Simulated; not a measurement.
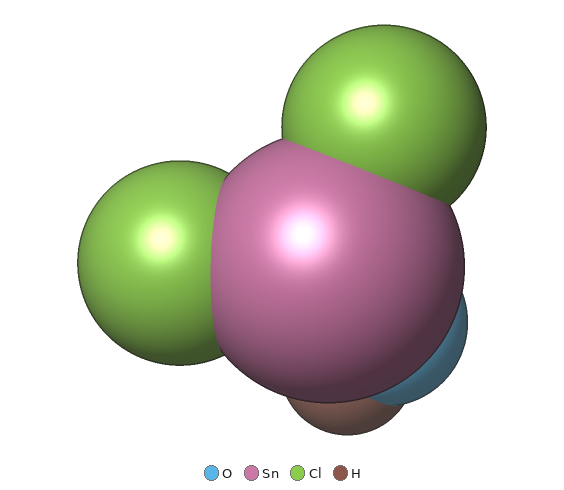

Charge 0, doublet. The geometry was computed by an optimisation with PBE-D4/def2-SVP. No frequency run is at hand to confirm it as a minimum.

Give the structural formula.

SMILES: [OH][Sn]([Cl])[Cl]

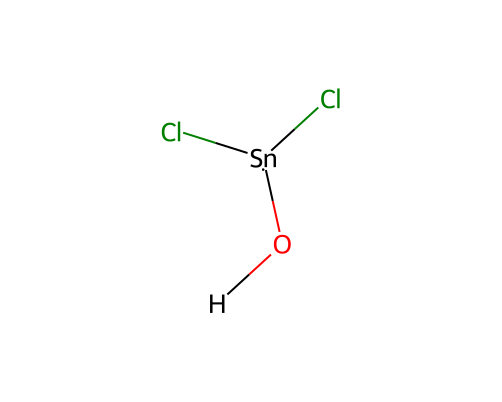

The run behind this (5 atoms in its input) took 10 s of wall time on 2 threads of AMD EPYC 7R13. The host was shared, and the program was a development build.
